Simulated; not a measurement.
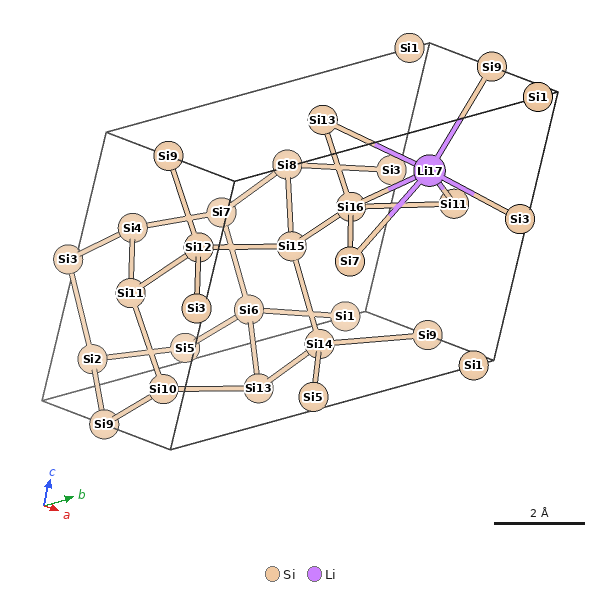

The input geometry (ball-and-stick view of the cell of the calculation, seen slightly off an axis; atoms are numbered from 1 in the order of the input). Near neighbours in the crystal (not all of them lie inside the picture): Si has 4 Si at 2.24 to 2.52 Å; Si has 1 Li at 2.22 to 3.03 Å and 4 Si at 2.18 to 2.52 Å; Li has 10 Si at 2.22 to 3.03 Å.

Molecular dynamics of LiSi$_{16}$ (charge +1) (part 1 of 5)

The run: molecular dynamics of LiSi$_{16}$ (defect cell, 17 atoms in the cell, total charge +1). Method and program: DFT PBE, scalar-relativistic, plane waves, PAW, PAW set soft_1, no spin polarisation.

One setting was made poor on purpose. It belongs to a series of runs on one base structure; here: dynamics from the last frame of the run before. Figures and captions count atoms from 1; the log counts them from 0 in places.

## Output
```
Warning: md: disabling space-group detection — thermal motion breaks the input geometry's symmetry, so no spatial operation reduces the k-mesh or symmetrises the density; time reversal is kept, so that k and −k are solved as one point where they differ and the mesh holds both, and exact exchange and, on two spinor components, a DFT+U term hold to it where the run has them: on two components no moment then forms, and a state that bears one, which a typed moment (crystal.atoms[].spin; refused beside efield: under a hybrid functional) reaches, can lie lower, under hf by electronvolts; crystal.symmetry.detect: false (a key that needs symmetry detection or time reversal refuses this as the deck is read) with time_reversal: false beside it drops time reversal too
Engine: dft, aarch64-unknown-linux-gnu
Pseudopotentials: kind: paw
Pseudopotential: Si, paw, valence charge 4, recommended cutoff 420 eV (normal), [file]
Pseudopotential: Li, paw, valence charge 3, recommended cutoff 420 eV (normal), [file]
Functional definition: PBE
  parameter kappa = 0.804
  parameter beta = 0.06672455060314922
  exchange = pbe_x(kappa = kappa, mu = beta*pi^2/3)
  correlation = pbe_c(beta = beta)
Crystal: 17 atoms, lattice volume = 320.206 Å³
Basis set: ecut = 420 eV, 6231 PW (Γ), exchange–correlation on 108×108×108 points (8 copies of the dense FFT grid, shifted against one another)
Bands: 50, of which v1, the nominal top of the filled ones, is band 33 counted from 1 (32 counted from 0)
Symmetry: 1 space group operations
k-points: 8
Non-local potential: Si, projectors of the file, l = 0: 2, l = 1: 2, l = 2: 1
Non-local potential: Li, projectors of the file, l = 0: 3, l = 1: 2, l = 2: 1
PAW form: soft (Blöchl's): semilocal exchange-correlation on the pseudo side does not see the compensation charge
PAW one-centre angular grid: Si, 110 points (default); XC on 64 Gauss nodes
PAW one-centre angular grid: Li, 110 points (default); XC on 96 Gauss nodes
Initial density: superposition of atomic densities (chi_scale 0.1, normalization cell, long waves kept (reshape's long-wave potential 0.03 eV rms))
Initial wavefunctions: pseudopotential atomic-orbital guess
Functional: x = pbe(κ = 0.804, μ = 0.2195149727645171), c = pbe(β = 0.06672455060314922)
SCF iter   1: F=—  HF=-10383.665208 eV  |F-HF|=—  |Δ(HF+E_count)|=         —  Δρ=4.92e-2  dr2=1.13e1  ethr=3.10e-3  ⟨swp⟩=9.0  Hψ=2296  notcnv=0  defer=21
preconditioner: auto → Resta (q_TF=auto, 2.097 Å⁻¹)  ε∞=5.3  [insulator: Δε(μ)=0.243 eV  Ē_g=7.962 eV  σ=0.020 eV  W_gap=1.00  n_scr=58 (ndim 8)  ℏωp=16.6 eV  f_vac=0.000  D(μ)=0.06/eV (n_scr^D=0)  ε∞_Penn≈5.3]
SCF iter   2: F=—  HF=-10381.497155 eV  |F-HF|=—  |Δ(HF+E_count)|=    2.17e0  Δρ=2.80e-2  dr2=2.92e0  ethr=3.10e-3  ⟨swp⟩=3.1  Hψ=721  notcnv=0  defer=70
SCF iter   3: F=—  HF=-10380.821519 eV  |F-HF|=—  |Δ(HF+E_count)|=   6.76e-1  Δρ=4.04e-3  dr2=9.43e-2  ethr=3.10e-3  ⟨swp⟩=3.0  Hψ=607  notcnv=0  defer=70
SCF iter   4: F=—  HF=-10380.831555 eV  |F-HF|=—  |Δ(HF+E_count)|=   1.00e-2  Δρ=1.34e-3  dr2=6.53e-3  ethr=1.43e-4  ⟨swp⟩=3.2  Hψ=655  notcnv=0  defer=70
SCF iter   5: F=—  HF=-10380.839169 eV  |F-HF|=—  |Δ(HF+E_count)|=   7.61e-3  Δρ=2.29e-4  dr2=2.90e-4  ethr=9.89e-6  ⟨swp⟩=2.0  Hψ=650  notcnv=0  defer=70
SCF iter   6: F=—  HF=-10380.839502 eV  |F-HF|=—  |Δ(HF+E_count)|=   3.33e-4  Δρ=4.64e-5  dr2=1.00e-5  ethr=4.39e-7  ⟨swp⟩=2.0  Hψ=588  notcnv=0  defer=70
SCF iter   7: F=—  HF=-10380.839510 eV  |F-HF|=—  |Δ(HF+E_count)|=   8.16e-6  Δρ=1.11e-5  dr2=6.70e-7  ethr=1.52e-8  ⟨swp⟩=2.0  Hψ=658  notcnv=0  defer=70
SCF iter   8: F=—  HF=-10380.839510 eV  |F-HF|=—  |Δ(HF+E_count)|=   5.90e-7  Δρ=2.70e-6  dr2=4.14e-8  ethr=1.01e-9  ⟨swp⟩=2.0  Hψ=586  notcnv=0  defer=70
SCF iter   9: F=-10380.839511 eV  HF=-10380.839511 eV  |F-HF|=1.25e-9  |Δ(HF+E_count)|=   4.19e-8  Δρ=8.24e-7  dr2=3.97e-9  ethr=2.58e-11  ⟨swp⟩=5.0  Hψ=1288  notcnv=0
SCF 1 converged in 9 iterations: F = -10380.839511 eV  dr2 = 3.97e-9
  greatest PAW one-centre occupation: 1.000 electrons in one spin orbital (limit 2), on the Li atom at site 16 (counted from 0), in its partial waves of l = 0
md step     0: t =     0.00 fs  T =     0.0 K  F+E_penalty+E_count = -10380.83951054 eV  E_kin = 0.000000 eV  conserved = -10380.83951054 eV  (9 SCF iters)
Initial density: handed on by an earlier stage of this run
Initial wavefunctions: those handed on with the density
iter 1 solved again at ethr=6.33e-9 eV; its pass at ethr=3.10e-3 eV (dr2=4.18e-6 eV) is discarded
SCF iter   1: F=—  HF=-10380.850002 eV  |F-HF|=—  |Δ(HF+E_count)|=         —  Δρ=3.73e-5  dr2=7.57e-6  ethr=6.33e-9  ⟨swp⟩=6.5  Hψ=2278  notcnv=0  defer=1
preconditioner: auto → Resta (q_TF=auto, 2.097 Å⁻¹)  ε∞=5.5  [insulator: Δε(μ)=0.217 eV  Ē_g=7.844 eV  σ=0.020 eV  W_gap=0.99  n_scr=58 (ndim 8)  ℏωp=16.6 eV  f_vac=0.000  D(μ)=0.11/eV (n_scr^D=0)  ε∞_Penn≈5.5]
SCF iter   2: F=—  HF=-10380.850020 eV  |F-HF|=—  |Δ(HF+E_count)|=   1.75e-5  Δρ=1.78e-5  dr2=1.18e-6  ethr=6.33e-9  ⟨swp⟩=2.5  Hψ=593  notcnv=0
SCF iter   3: F=—  HF=-10380.850020 eV  |F-HF|=—  |Δ(HF+E_count)|=   2.49e-7  Δρ=3.59e-6  dr2=3.69e-8  ethr=1.78e-9  ⟨swp⟩=2.8  Hψ=654  notcnv=0
SCF iter   4: F=-10380.850020 eV  HF=-10380.850020 eV  |F-HF|=2.60e-10  |Δ(HF+E_count)|=   1.79e-9  Δρ=6.71e-7  dr2=2.07e-9  ethr=2.58e-11  ⟨swp⟩=4.1  Hψ=1217  notcnv=0
SCF 2 converged in 4 iterations: F = -10380.850020 eV  dr2 = 2.07e-9
md step     1: t =     1.00 fs  T =     5.1 K  F+E_penalty+E_count = -10380.85001965 eV  E_kin = 0.010488 eV  conserved = -10380.83953275 eV  (4 SCF iters)
[... from here on the SCF iterations and repeated set-up lines of each step are left out, up to the last step ...]
SCF 3 converged in 5 iterations: F = -10380.881195 eV  dr2 = 7.56e-10
md step     2: t =     2.00 fs  T =    20.1 K  F+E_penalty+E_count = -10380.88119513 eV  E_kin = 0.041606 eV  conserved = -10380.83959834 eV  (5 SCF iters)
md step     3: t =     3.00 fs  T =    44.6 K  F+E_penalty+E_count = -10380.93199659 eV  E_kin = 0.092336 eV  conserved = -10380.83970441 eV  (5 SCF iters)
md step     4: t =     4.00 fs  T =    77.9 K  F+E_penalty+E_count = -10381.00074009 eV  E_kin = 0.161027 eV  conserved = -10380.83984632 eV  (5 SCF iters)
md step     5: t =     5.00 fs  T =   118.7 K  F+E_penalty+E_count = -10381.08517081 eV  E_kin = 0.245467 eV  conserved = -10380.84001763 eV  (2 SCF iters)
md step     6: t =     6.00 fs  T =   165.8 K  F+E_penalty+E_count = -10381.18255939 eV  E_kin = 0.342979 eV  conserved = -10380.84021083 eV  (2 SCF iters)
md step     7: t =     7.00 fs  T =   217.8 K  F+E_penalty+E_count = -10381.28981593 eV  E_kin = 0.450526 eV  conserved = -10380.84041811 eV  (3 SCF iters)
md step     8: t =     8.00 fs  T =   273.1 K  F+E_penalty+E_count = -10381.40361484 eV  E_kin = 0.564836 eV  conserved = -10380.84063142 eV  (2 SCF iters)
md step     9: t =     9.00 fs  T =   330.0 K  F+E_penalty+E_count = -10381.52052293 eV  E_kin = 0.682526 eV  conserved = -10380.84084272 eV  (3 SCF iters)
md step    10: t =    10.00 fs  T =   386.9 K  F+E_penalty+E_count = -10381.63712375 eV  E_kin = 0.800224 eV  conserved = -10380.84104469 eV  (6 SCF iters)
md step    11: t =    11.00 fs  T =   442.3 K  F+E_penalty+E_count = -10381.75013277 eV  E_kin = 0.914682 eV  conserved = -10380.84123064 eV  (2 SCF iters)
md step    12: t =    12.00 fs  T =   494.6 K  F+E_penalty+E_count = -10381.85649939 eV  E_kin = 1.022873 eV  conserved = -10380.84139542 eV  (3 SCF iters)
md step    13: t =    13.00 fs  T =   542.6 K  F+E_penalty+E_count = -10381.95349317 eV  E_kin = 1.122081 eV  conserved = -10380.84153480 eV  (2 SCF iters)
md step    14: t =    14.00 fs  T =   585.0 K  F+E_penalty+E_count = -10382.03877333 eV  E_kin = 1.209966 eV  conserved = -10380.84164533 eV  (3 SCF iters)
md step    15: t =    15.00 fs  T =   621.1 K  F+E_penalty+E_count = -10382.11044079 eV  E_kin = 1.284621 eV  conserved = -10380.84172577 eV  (2 SCF iters)
md step    16: t =    16.00 fs  T =   650.1 K  F+E_penalty+E_count = -10382.16707340 eV  E_kin = 1.344603 eV  conserved = -10380.84177490 eV  (3 SCF iters)
md step    17: t =    17.00 fs  T =   671.6 K  F+E_penalty+E_count = -10382.20774513 eV  E_kin = 1.388958 eV  conserved = -10380.84179181 eV  (2 SCF iters)
md step    18: t =    18.00 fs  T =   685.3 K  F+E_penalty+E_count = -10382.23203005 eV  E_kin = 1.417225 eV  conserved = -10380.84177749 eV  (2 SCF iters)
md step    19: t =    19.00 fs  T =   691.2 K  F+E_penalty+E_count = -10382.23999255 eV  E_kin = 1.429424 eV  conserved = -10380.84173422 eV  (3 SCF iters)
md step    20: t =    20.00 fs  T =   689.5 K  F+E_penalty+E_count = -10382.23216486 eV  E_kin = 1.426040 eV  conserved = -10380.84166472 eV  (6 SCF iters)
md step    21: t =    21.00 fs  T =   680.8 K  F+E_penalty+E_count = -10382.20951314 eV  E_kin = 1.407991 eV  conserved = -10380.84157087 eV  (3 SCF iters)
md step    22: t =    22.00 fs  T =   665.6 K  F+E_penalty+E_count = -10382.17339329 eV  E_kin = 1.376581 eV  conserved = -10380.84145623 eV  (2 SCF iters)
md step    23: t =    23.00 fs  T =   644.8 K  F+E_penalty+E_count = -10382.12549806 eV  E_kin = 1.333452 eV  conserved = -10380.84132552 eV  (3 SCF iters)
md step    24: t =    24.00 fs  T =   619.2 K  F+E_penalty+E_count = -10382.06779639 eV  E_kin = 1.280527 eV  conserved = -10380.84118164 eV  (2 SCF iters)
md step    25: t =    25.00 fs  T =   589.9 K  F+E_penalty+E_count = -10382.00246691 eV  E_kin = 1.219940 eV  conserved = -10380.84102889 eV  (3 SCF iters)
md step    26: t =    26.00 fs  T =   558.0 K  F+E_penalty+E_count = -10381.93182710 eV  E_kin = 1.153966 eV  conserved = -10380.84087350 eV  (2 SCF iters)
md step    27: t =    27.00 fs  T =   524.6 K  F+E_penalty+E_count = -10381.85825999 eV  E_kin = 1.084957 eV  conserved = -10380.84071984 eV  (2 SCF iters)
md step    28: t =    28.00 fs  T =   490.9 K  F+E_penalty+E_count = -10381.78414001 eV  E_kin = 1.015260 eV  conserved = -10380.84057183 eV  (3 SCF iters)
md step    29: t =    29.00 fs  T =   458.0 K  F+E_penalty+E_count = -10381.71176106 eV  E_kin = 0.947153 eV  conserved = -10380.84043383 eV  (2 SCF iters)
md step    30: t =    30.00 fs  T =   426.8 K  F+E_penalty+E_count = -10381.64326852 eV  E_kin = 0.882771 eV  conserved = -10380.84030993 eV  (6 SCF iters)
md step    31: t =    31.00 fs  T =   398.4 K  F+E_penalty+E_count = -10381.58059853 eV  E_kin = 0.824055 eV  conserved = -10380.84020323 eV  (3 SCF iters)
md step    32: t =    32.00 fs  T =   373.6 K  F+E_penalty+E_count = -10381.52542654 eV  E_kin = 0.772690 eV  conserved = -10380.84011591 eV  (2 SCF iters)
md step    33: t =    33.00 fs  T =   353.0 K  F+E_penalty+E_count = -10381.47912820 eV  E_kin = 0.730076 eV  conserved = -10380.84005020 eV  (3 SCF iters)
md step    34: t =    34.00 fs  T =   337.2 K  F+E_penalty+E_count = -10381.44275338 eV  E_kin = 0.697295 eV  conserved = -10380.84000601 eV  (2 SCF iters)
md step    35: t =    35.00 fs  T =   326.4 K  F+E_penalty+E_count = -10381.41701412 eV  E_kin = 0.675102 eV  conserved = -10380.83998255 eV  (3 SCF iters)
md step    36: t =    36.00 fs  T =   321.0 K  F+E_penalty+E_count = -10381.40228624 eV  E_kin = 0.663922 eV  conserved = -10380.83998004 eV  (2 SCF iters)
md step    37: t =    37.00 fs  T =   321.0 K  F+E_penalty+E_count = -10381.39862303 eV  E_kin = 0.663864 eV  conserved = -10380.83999685 eV  (3 SCF iters)
md step    38: t =    38.00 fs  T =   326.3 K  F+E_penalty+E_count = -10381.40577776 eV  E_kin = 0.674746 eV  conserved = -10380.84003030 eV  (2 SCF iters)
md step    39: t =    39.00 fs  T =   336.6 K  F+E_penalty+E_count = -10381.42323487 eV  E_kin = 0.696117 eV  conserved = -10380.84007811 eV  (3 SCF iters)
md step    40: t =    40.00 fs  T =   351.7 K  F+E_penalty+E_count = -10381.45024511 eV  E_kin = 0.727296 eV  conserved = -10380.84013775 eV  (6 SCF iters)
md step    41: t =    41.00 fs  T =   371.1 K  F+E_penalty+E_count = -10381.48586251 eV  E_kin = 0.767402 eV  conserved = -10380.84020697 eV  (3 SCF iters)
md step    42: t =    42.00 fs  T =   394.3 K  F+E_penalty+E_count = -10381.52898019 eV  E_kin = 0.815392 eV  conserved = -10380.84028371 eV  (3 SCF iters)
md step    43: t =    43.00 fs  T =   420.7 K  F+E_penalty+E_count = -10381.57836280 eV  E_kin = 0.870092 eV  conserved = -10380.84036643 eV  (2 SCF iters)
md step    44: t =    44.00 fs  T =   449.8 K  F+E_penalty+E_count = -10381.63267614 eV  E_kin = 0.930221 eV  conserved = -10380.84045276 eV  (3 SCF iters)
md step    45: t =    45.00 fs  T =   480.8 K  F+E_penalty+E_count = -10381.69051626 eV  E_kin = 0.994424 eV  conserved = -10380.84054046 eV  (3 SCF iters)
md step    46: t =    46.00 fs  T =   513.2 K  F+E_penalty+E_count = -10381.75044065 eV  E_kin = 1.061298 eV  conserved = -10380.84062792 eV  (2 SCF iters)
md step    47: t =    47.00 fs  T =   546.1 K  F+E_penalty+E_count = -10381.81100322 eV  E_kin = 1.129427 eV  conserved = -10380.84071305 eV  (3 SCF iters)
md step    48: t =    48.00 fs  T =   579.0 K  F+E_penalty+E_count = -10381.87079123 eV  E_kin = 1.197418 eV  conserved = -10380.84079336 eV  (2 SCF iters)
md step    49: t =    49.00 fs  T =   611.1 K  F+E_penalty+E_count = -10381.92846046 eV  E_kin = 1.263937 eV  conserved = -10380.84086682 eV  (3 SCF iters)
md step    50: t =    50.00 fs  T =   642.0 K  F+E_penalty+E_count = -10381.98276568 eV  E_kin = 1.327738 eV  conserved = -10380.84093279 eV  (6 SCF iters)
md step    51: t =    51.00 fs  T =   671.0 K  F+E_penalty+E_count = -10382.03258558 eV  E_kin = 1.387687 eV  conserved = -10380.84098855 eV  (3 SCF iters)
md step    52: t =    52.00 fs  T =   697.6 K  F+E_penalty+E_count = -10382.07694250 eV  E_kin = 1.442786 eV  conserved = -10380.84103320 eV  (2 SCF iters)
md step    53: t =    53.00 fs  T =   721.5 K  F+E_penalty+E_count = -10382.11501743 eV  E_kin = 1.492181 eV  conserved = -10380.84106883 eV  (3 SCF iters)
md step    54: t =    54.00 fs  T =   742.3 K  F+E_penalty+E_count = -10382.14616180 eV  E_kin = 1.535189 eV  conserved = -10380.84109206 eV  (2 SCF iters)
md step    55: t =    55.00 fs  T =   759.8 K  F+E_penalty+E_count = -10382.16990610 eV  E_kin = 1.571295 eV  conserved = -10380.84110125 eV  (3 SCF iters)
md step    56: t =    56.00 fs  T =   773.7 K  F+E_penalty+E_count = -10382.18596519 eV  E_kin = 1.600158 eV  conserved = -10380.84110020 eV  (2 SCF iters)
md step    57: t =    57.00 fs  T =   784.1 K  F+E_penalty+E_count = -10382.19424058 eV  E_kin = 1.621625 eV  conserved = -10380.84108889 eV  (3 SCF iters)
md step    58: t =    58.00 fs  T =   790.9 K  F+E_penalty+E_count = -10382.19481927 eV  E_kin = 1.635725 eV  conserved = -10380.84106652 eV  (2 SCF iters)
md step    59: t =    59.00 fs  T =   794.3 K  F+E_penalty+E_count = -10382.18796903 eV  E_kin = 1.642668 eV  conserved = -10380.84103410 eV  (3 SCF iters)
md step    60: t =    60.00 fs  T =   794.3 K  F+E_penalty+E_count = -10382.17412993 eV  E_kin = 1.642833 eV  conserved = -10380.84099275 eV  (6 SCF iters)
md step    61: t =    61.00 fs  T =   791.4 K  F+E_penalty+E_count = -10382.15390288 eV  E_kin = 1.636768 eV  conserved = -10380.84094244 eV  (3 SCF iters)
md step    62: t =    62.00 fs  T =   785.8 K  F+E_penalty+E_count = -10382.12803507 eV  E_kin = 1.625167 eV  conserved = -10380.84088358 eV  (2 SCF iters)
md step    63: t =    63.00 fs  T =   777.9 K  F+E_penalty+E_count = -10382.09740329 eV  E_kin = 1.608858 eV  conserved = -10380.84081854 eV  (3 SCF iters)
md step    64: t =    64.00 fs  T =   768.2 K  F+E_penalty+E_count = -10382.06299538 eV  E_kin = 1.588791 eV  conserved = -10380.84074752 eV  (2 SCF iters)
md step    65: t =    65.00 fs  T =   757.2 K  F+E_penalty+E_count = -10382.02589047 eV  E_kin = 1.566012 eV  conserved = -10380.84067133 eV  (3 SCF iters)
md step    66: t =    66.00 fs  T =   745.4 K  F+E_penalty+E_count = -10381.98723861 eV  E_kin = 1.541646 eV  conserved = -10380.84059319 eV  (2 SCF iters)
md step    67: t =    67.00 fs  T =   733.4 K  F+E_penalty+E_count = -10381.94823904 eV  E_kin = 1.516878 eV  conserved = -10380.84051428 eV  (3 SCF iters)
md step    68: t =    68.00 fs  T =   721.9 K  F+E_penalty+E_count = -10381.91011669 eV  E_kin = 1.492932 eV  conserved = -10380.84043517 eV  (2 SCF iters)
md step    69: t =    69.00 fs  T =   711.3 K  F+E_penalty+E_count = -10381.87409660 eV  E_kin = 1.471041 eV  conserved = -10380.84035728 eV  (2 SCF iters)
md step    70: t =    70.00 fs  T =   702.3 K  F+E_penalty+E_count = -10381.84137466 eV  E_kin = 1.452421 eV  conserved = -10380.84028332 eV  (6 SCF iters)
md step    71: t =    71.00 fs  T =   695.4 K  F+E_penalty+E_count = -10381.81308371 eV  E_kin = 1.438236 eV  conserved = -10380.84021644 eV  (3 SCF iters)
md step    72: t =    72.00 fs  T =   691.2 K  F+E_penalty+E_count = -10381.79025484 eV  E_kin = 1.429561 eV  conserved = -10380.84015787 eV  (3 SCF iters)
md step    73: t =    73.00 fs  T =   690.1 K  F+E_penalty+E_count = -10381.77377353 eV  E_kin = 1.427337 eV  conserved = -10380.84011070 eV  (3 SCF iters)
automatic band count: iteration 1 solves 46 bands in place of 50: the levels show a gap, and the empty bands left out lie too high to hold charge; the band table lists the bands solved (type scf.n_extra_bands for more)
preconditioner: auto → Resta (q_TF=auto, 2.097 Å⁻¹)  ε∞=5.9  [insul
[...]
SCF iter   2: F=—  HF=-10379.835290 eV  |F-HF|=—  |Δ(HF+E_count)|=   1.56e-3  Δρ=6.59e-4  dr2=1.65e-3  ethr=1.11e-5  ⟨swp⟩=1.9  Hψ=534  notcnv=0
SCF iter   3: F=—  HF=-10379.835026 eV  |F-HF|=—  |Δ(HF+E_count)|=   2.64e-4  Δρ=1.07e-4  dr2=3.48e-5  ethr=2.49e-6  ⟨swp⟩=2.9  Hψ=681  notcnv=0
SCF iter   4: F=—  HF=-10379.835021 eV  |F-HF|=—  |Δ(HF+E_count)|=   4.52e-6  Δρ=2.10e-5  dr2=2.15e-6  ethr=5.28e-8  ⟨swp⟩=2.1  Hψ=677  notcnv=0
SCF iter   5: F=—  HF=-10379.834992 eV  |F-HF|=—  |Δ(HF+E_count)|=   2.88e-5  Δρ=5.13e-6  dr2=1.26e-7  ethr=3.26e-9  ⟨swp⟩=2.6  Hψ=677  notcnv=0
SCF iter   6: F=-10379.834992 eV  HF=-10379.834992 eV  |F-HF|=1.04e-9  |Δ(HF+E_count)|=   7.84e-8  Δρ=1.48e-6  dr2=1.42e-8  ethr=2.58e-11  ⟨swp⟩=5.0  Hψ=1351  notcnv=0
SCF 201 converged in 6 iterations: F = -10379.834992 eV  dr2 = 1.42e-8
md step   200: t =   200.00 fs  T =  1830.5 K  F+E_penalty+E_count = -10379.83499241 eV  E_kin = 3.785804 eV  conserved = -10380.83944426 eV  (6 SCF iters)
```

The PBE dynamics run behind this (17 atoms in its input) took 13 min (wall time) on one thread of Arm Neoverse V2, with a peak memory of 0.6 GiB. Launch command: `dft run input.yaml --threads 1 --pin off --max-ram 3072MiB --backend cpu --events-out ev --progress --plain --runs-dir out`. The host was shared, so the time is rough. The program was a development build.
